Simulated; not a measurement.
# Gate voltage at the highest density: 2H-MoTe2 monolayer

A layer charged from two gates alike needs a voltage that grows with the carrier density; the slope is e over the total capacitance.

How it was computed: unnamed code, plane waves with PAW datasets (the program's set soft_2), PBE-D3(BJ); isolated slab, charged sheets 5 Å from the outer atoms behind model barriers, atoms held, Fermi-Dirac smearing of 0.02585 eV. The voltage is that of the gates (their mean) against the layer's Fermi level, from the uncharged case, which has a gap of 1.19 eV.

```tsv
run	added electrons (10¹³ per cm²)	gate voltage (V)
run 1	1.00	0.90
run 2	3.00	1.58
run 3	6.00	2.56
run 4	10.00	?
```

Q: Estimate the withheld value from the rows shown.

A least-squares line through the 3 rows shown has slope 0.3316 and intercept 0.5747; no row lies more than 0.01 V off it. The capacitance is 1.602/0.3316 = 4.83 µF/cm², against 3.54 µF/cm² for plates 5 Å apart in vacuum on both sides; it is the larger, as where the added charge has its centre outside the outer atoms (not examined here). The intercept is mostly the shift of the Fermi level from inside the gap to the band edge. At 10.00 it gives 0.3316 × 10.00 + 0.5747 = 3.89 V, beyond the rows fitted. Rounding and scatter of the rows alone allow about ±0.028 V there.

The run itself gives 3.84 V: a miss of −0.05 V, or 1.3 % of the value. The capacitance rises a little towards the highest density.

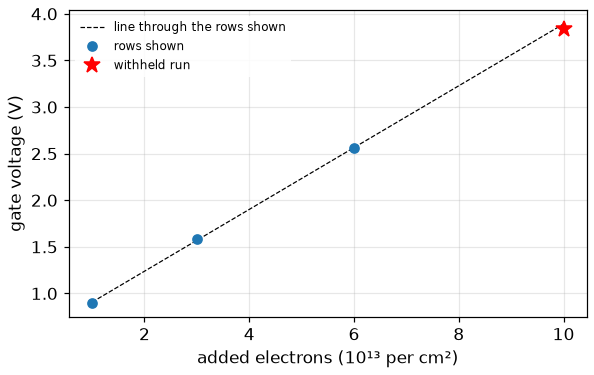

The fit and the withheld run.

Caveats: The gates are model sheets, not atoms, and low densities sample few k-points. Spin-orbit coupling is left out, which changes the bands of elements this heavy.

Measured cost of this study's runs, whether or not they are used above (PBE-D3(BJ), Te2Mo, 3 atoms, cutoff 420 eV), all on 8 threads of Arm Neoverse N1, shared host:

| run | charge | k-mesh | wall time |
| --- | --- | --- | --- |
| cell relaxation | 0 | 12×12×1 | 33 s |
| SCF, bands and DOS | 0 | 48×48×1 | 88 s |
| SCF | -0.010632 | 48×48×1 | 88 s |
| SCF | -0.031898 | 48×48×1 | 84 s |
| SCF | -0.063796 | 48×48×1 | 82 s |
| SCF | -0.106328 | 48×48×1 | 83 s |
| SCF | +0.010632 | 48×48×1 | 84 s |
| SCF | +0.031898 | 48×48×1 | 85 s |
| SCF, bands and DOS | +0.063796 | 48×48×1 | 93 s |
| SCF, bands and DOS | +0.106328 | 48×48×1 | 96 s |

[Logs are printed without paths, hosts, clocks, repeated set-up lines and the standing remarks that a program may print on its own settings, such as how far it seeks lower states.]
